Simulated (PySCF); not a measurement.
**Single-point calculation, with input and output: Si₂H₅O (charge −1)**

- system: Si₂H₅O, charge −1
- method: HF/3-21G, RHF (PySCF 2.14.0)

The geometry is that of the parent species in another charge or spin state. The geometry comes from this level: PBE0-D4/def2-TZVP.

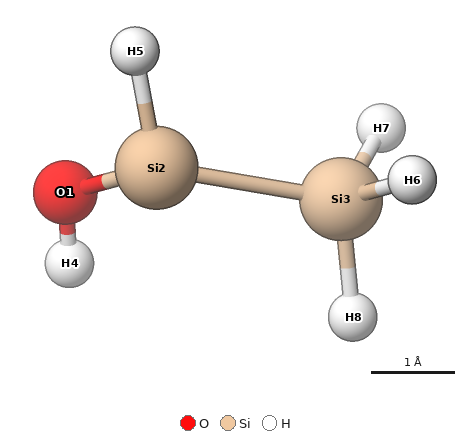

Figure 1. The structure (ball-and-stick view, seen at a tilt; atoms are numbered from 1 in the order of the input). Bond lengths as drawn: H–O 0.96 Å, H–Si 1.49 Å, O–Si 1.66 Å and Si–Si 2.34 Å.

Key numbers

- outcome: converged
- total energy: −652.104550 hartree
- basis functions: 45
- HOMO: −0.34 eV
- LUMO: 8.82 eV
- hardware: 1 thread of Intel Xeon @ 2.70GHz, 189 GiB of memory available, shared host
- wall time: 0.85 s
- peak memory: 0.1 GiB

Remarks

Also noted for this run: dipole of an ion depends on the origin.

Input (run.py)
```python
from pyscf import gto, scf

mol = gto.M(
    atom='''
O   -0.929000   0.938400  -1.717100
Si   0.090400   1.134000  -0.425000
Si   0.314200  -0.774200   0.917600
H   -1.805900   0.598400  -1.530300
H    1.378700   1.582300  -1.024400
H    1.190000  -0.426800   2.069000
H    0.883900  -1.960400   0.216700
H   -1.030200  -1.148700   1.437600
''',
    verbose=4,
    max_memory=1860,
    basis='3-21g',
    charge=-1,
    spin=0,
)

mf = scf.RHF(mol)
mf.conv_tol = 1e-10
mf.kernel()
if not mf.converged:
    mf = mf.newton().run(mf.mo_coeff, mf.mo_occ)

energy = mf.e_tot
print('E(%s) = %.9f' % ('HF', energy))
```

Run as:
```bash
OMP_NUM_THREADS=1 python run.py
```

Output
```
PySCF version 2.14.0

[INPUT] num. atoms = 8
[INPUT] num. electrons = 42
[INPUT] charge = -1
[INPUT] spin (= nelec alpha-beta = 2S) = 0
[INPUT] symmetry False subgroup None
[INPUT] Mole.unit = angstrom
[INPUT] Symbol           X                Y                Z      unit          X                Y                Z       unit  Magmom
[INPUT]  1 O     -0.929000000000   0.938400000000  -1.717100000000 AA   -1.755555569721   1.773318995292  -3.244848728491 Bohr   0.0
[INPUT]  2 Si     0.090400000000   1.134000000000  -0.425000000000 AA    0.170831241661   2.142949425257  -0.803133602940 Bohr   0.0
[INPUT]  3 Si     0.314200000000  -0.774200000000   0.917600000000 AA    0.593751948338  -1.463025965638   1.734012691901 Bohr   0.0
[INPUT]  4 H     -1.805900000000   0.598400000000  -1.530300000000 AA   -3.412656408352   1.130812112940  -2.891847888422 Bohr   0.0
[INPUT]  5 H      1.378700000000   1.582300000000  -1.024400000000 AA    2.605365407938   2.990113646899  -1.935835442004 Bohr   0.0
[INPUT]  6 H      1.190000000000  -0.426800000000   2.069000000000 AA    2.248774088232  -0.806535109964   3.909843351725 Bohr   0.0
[INPUT]  7 H      0.883900000000  -1.960400000000   0.216700000000 AA    1.670328921503  -3.704619094597   0.409503651193 Bohr   0.0
[INPUT]  8 H     -1.030200000000  -1.148700000000   1.437600000000 AA   -1.946795853527  -2.170728399288   2.716670276675 Bohr   0.0

nuclear repulsion = 142.948479490699
number of shells = 29
number of NR pGTOs = 84
number of NR cGTOs = 45
basis = 3-21g
ecp = {}

******** <class 'pyscf.scf.hf.RHF'> ********
method = RHF
initial guess = minao
damping factor = 0
level_shift factor = 0
DIIS = <class 'pyscf.scf.diis.CDIIS'>
diis_start_cycle = 1
diis_space = 8
diis_damp = 0
SCF conv_tol = 1e-10
SCF conv_tol_grad = None
SCF max_cycles = 50
direct_scf = True
direct_scf_tol = 1e-13
Set gradient conv threshold to 1e-05
Initial guess from minao.
init E= -651.563081112731
  HOMO = -0.105680697915393  LUMO = 0.0592317700920622  gap/eV = 4.48750
cycle= 1 E= -652.035515865286  delta_E= -0.472  |g|= 0.532  |ddm|= 2.65
  HOMO = 0.0279379579758947  LUMO = 0.323573937464746  gap/eV = 8.04466
cycle= 2 E= -652.087902865569  delta_E= -0.0524  |g|= 0.303  |ddm|= 1.12
  HOMO = -0.0041235727969986  LUMO = 0.323536025686707  gap/eV = 8.91607
cycle= 3 E= -652.103823918507  delta_E= -0.0159  |g|= 0.0336  |ddm|= 0.395
  HOMO = -0.0143428171158768  LUMO = 0.323238238022111  gap/eV = 9.18605
cycle= 4 E= -652.104489917559  delta_E= -0.000666  |g|= 0.00717  |ddm|= 0.106
  HOMO = -0.0122202944140488  LUMO = 0.324043917273902  gap/eV = 9.15022
cycle= 5 E= -652.10453874678  delta_E= -4.88e-05  |g|= 0.00235  |ddm|= 0.0324
  HOMO = -0.012605498940228  LUMO = 0.323978105170849  gap/eV = 9.15891
cycle= 6 E= -652.10454781375  delta_E= -9.07e-06  |g|= 0.000841  |ddm|= 0.0185
  HOMO = -0.0126452927036667  LUMO = 0.323951087667586  gap/eV = 9.15925
cycle= 7 E= -652.104549426345  delta_E= -1.61e-06  |g|= 0.000275  |ddm|= 0.00883
  HOMO = -0.0126084499314518  LUMO = 0.32397489577868  gap/eV = 9.15890
cycle= 8 E= -652.104549597226  delta_E= -1.71e-07  |g|= 6.76e-05  |ddm|= 0.00304
  HOMO = -0.0126101482231795  LUMO = 0.323967877150453  gap/eV = 9.15875
cycle= 9 E= -652.104549604867  delta_E= -7.64e-09  |g|= 1.66e-05  |ddm|= 0.000616
  HOMO = -0.0126097821769697  LUMO = 0.323969717322486  gap/eV = 9.15879
cycle= 10 E= -652.104549605228  delta_E= -3.61e-10  |g|= 4.97e-06  |ddm|= 0.000125
  HOMO = -0.0126102561493635  LUMO = 0.323969551034343  gap/eV = 9.15880
cycle= 11 E= -652.104549605271  delta_E= -4.3e-11  |g|= 1.15e-06  |ddm|= 5.6e-05
  HOMO = -0.0126102238193879  LUMO = 0.323969614180468  gap/eV = 9.15880
```

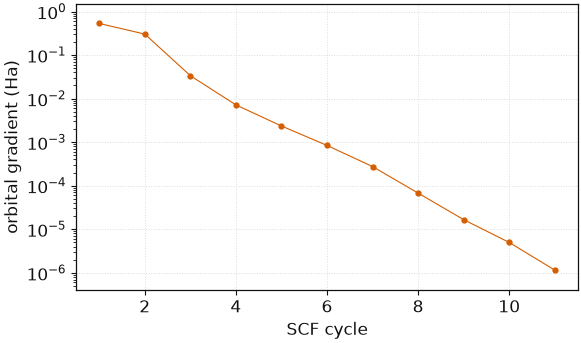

Figure 2. Convergence of the self-consistent field: orbital gradient against the SCF cycle. The residual falls at every step.

```
Extra cycle  E= -652.104549605269  delta_E= 1.36e-12  |g|= 5.99e-07  |ddm|= 8.78e-06
converged SCF energy = -652.104549605269
E(HF) = -652.104549605
```

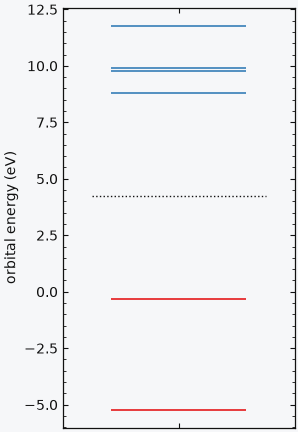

Figure 3. Orbital energies near the frontier; the dotted line parts filled from empty levels, and levels within 0.02 eV of each other stand side by side. Highest filled −0.34 eV, lowest empty 8.82 eV, 9.16 eV apart.
